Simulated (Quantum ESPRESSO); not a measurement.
# PbI₂: electron bands

A single layer of PbI₂ with a hexagonal cell, 3.7 Å from its lowest to its highest nuclei, a = 4.672 Å in the plane. The plot shows bands taken from a PBE calculation with spin–orbit coupling by Quantum ESPRESSO (a plane-wave cutoff of 1034 eV). Dots are the computed points. Zero is the top of the valence band.

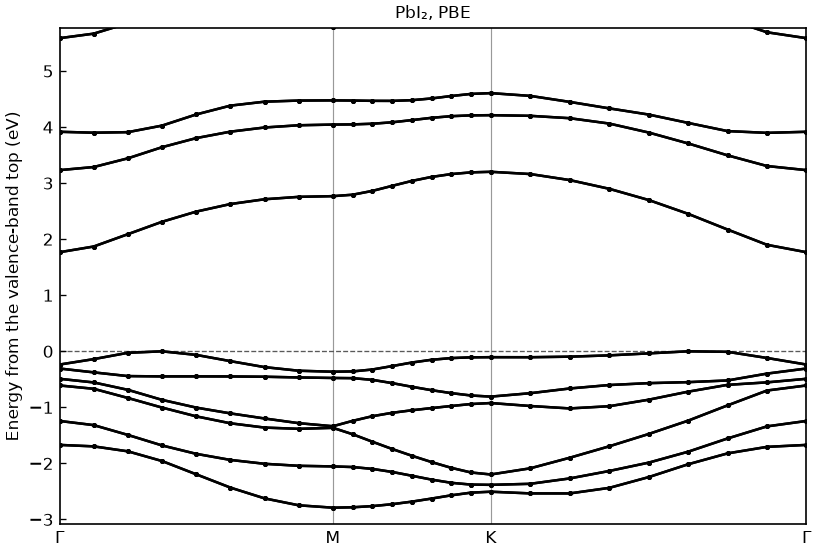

Along this path the valence-band top lies between Γ and K (about 37 % of the way from Γ) and the conduction-band bottom at Γ. That makes an indirect gap of 1.77 eV. Vertical transitions start at 2.00 eV, at Γ. The top valence bands (6 of them) reach down to −2.8 eV. Gaps from PBE tend to fall short of measured ones, often by a third or more.

| point | highest filled (eV) | lowest empty (eV) | difference (eV) |
| --- | --- | --- | --- |
| Γ | −0.24 | 1.77 | 2.00 |
| M | −0.36 | 2.77 | 3.13 |
| K | −0.10 | 3.20 | 3.31 |

Wall times in the study that this comes from, which may hold more runs than are used here (Quantum ESPRESSO's pw.x, PBE, spin-orbit, PbI2, 3 atoms, cutoff 76 Ry), all on 8 MPI ranks of Arm Neoverse V1, shared host:

| run | k-mesh | wall time |
| --- | --- | --- |
| SCF | 9×9×1 | 6.7 min |
| bands at fixed density | – | 2.1 min |

Each time is that of one step. Some steps read the files of earlier runs, which need not all be listed here.

[This study's Quantum ESPRESSO runs used version 7.5.]
